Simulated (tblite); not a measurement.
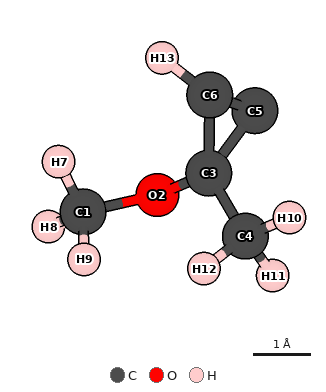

C5H7O (multiplicity 2), before the relaxation. A ball-and-stick model, seen at a tilt.

Level of theory: GFN2-xTB geometry optimisation, gas phase (tblite).

```xyz
13

C     1.6799    0.1972   -0.6229
O     0.9372    0.4148    0.5700
C    -0.4740    0.2313    0.4326
C    -0.9569   -1.1717    0.5427
C    -1.2273    1.2415    1.0962
C    -1.3886    1.2638   -0.1948
H     1.3441    0.9007   -1.4021
H     2.7364    0.3838   -0.4130
H     1.5579   -0.8339   -0.9669
H    -2.0537   -1.2633    0.5526
H    -0.5919   -1.6275    1.4800
H    -0.5834   -1.7836   -0.2810
H    -0.9840    2.0473   -0.8112
```

Q: Predict the outcome.

A: The energy falls by 23.6 kcal/mol in 142 geometry steps. The atom that moves furthest after the best rigid fit is H7 (1.81 Å). Largest moves by element: H 1.81 Å, O 0.94 Å, C 0.54 Å. Near-neighbour distances that change, for instance: C3–C5 1.424 → 1.503 Å, C3–C6 1.515 → 1.560 Å, O2–C3 1.430 → 1.387 Å, C3–C4 1.488 → 1.505 Å. Bond angles that change, for instance: C5–C6–H13 122.3° → 158.9°, C3–C6–H13 120.4° → 138.3°, O2–C3–C6 123.2° → 112.2°. Among other motions, torsion angles change about O2–C3 by about 100°. Cost: 0.49 s on 1 thread of Arm Neoverse V2, on a shared host.

Final geometry:

```xyz
13

C     1.7925   -0.1042   -0.4095
O     0.7645    0.8433   -0.2491
C    -0.4425    0.4420    0.3046
C    -0.8422   -1.0024    0.1717
C    -1.0167    1.3070    1.3917
C    -1.5262    1.5618    0.2313
H     1.5279   -0.8788   -1.1360
H     2.6511    0.4541   -0.7792
H     2.0520   -0.5757    0.5433
H    -1.8423   -1.1311    0.5761
H    -0.1623   -1.6544    0.7197
H    -0.8431   -1.3077   -0.8759
H    -2.1169    2.0465   -0.5064
```

After the run, drawn alike:

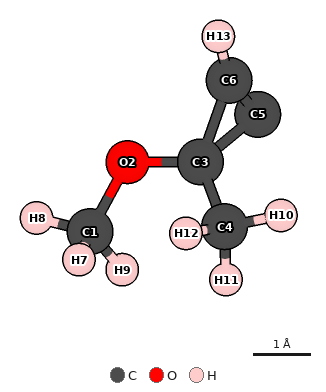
